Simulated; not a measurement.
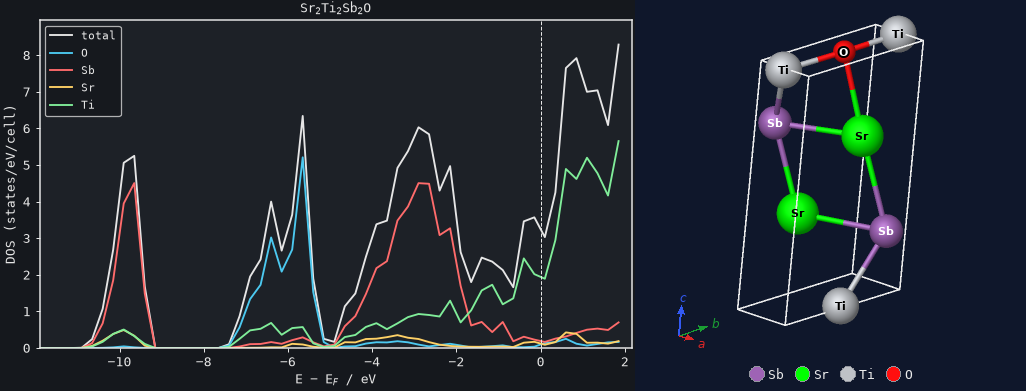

Density of states, beside the structure. Energies are counted from the Fermi level. The partial curves are projected on Löwdin-orthogonalised atomic shells.

System: Sr2Ti2Sb2O, space group P1 (No. 1), 7 atoms in the cell, a cell with substituted atoms; a = 4.35 Å, b = 4.36 Å, c = 9.24 Å, α = 75.74°, β = 75.97°, γ = 89.31°.

Level of theory: DFT with r2SCAN, PAW plane waves, spin-orbit coupling, 4×4×2 k mesh, 500 eV cutoff.

Q: What is the density of states at the Fermi level?

A: It is a metal. The density of states at the Fermi level is about 3.3 per eV and cell (mean within 0.25 eV), or 0.47 per atom.

Q: What carries the states at the Fermi level?

A: By projected weight, the states within 0.3 eV of the Fermi level are Ti (85 %); the projections cover about 70 % of the total there.

The run is magnetic, with a net spin moment of 3.9 μB a cell, so time reversal doesn't pair the spinor levels. The structure was built from a prototype or by substitution, so it need not be a known phase. The atoms aren't at rest in this cell (largest force 1.4 eV/Å), so the relaxed material can differ.

The run behind this (7 atoms in its input) took 2 min of wall time on 4 threads (processor not recorded). The program was a development build.
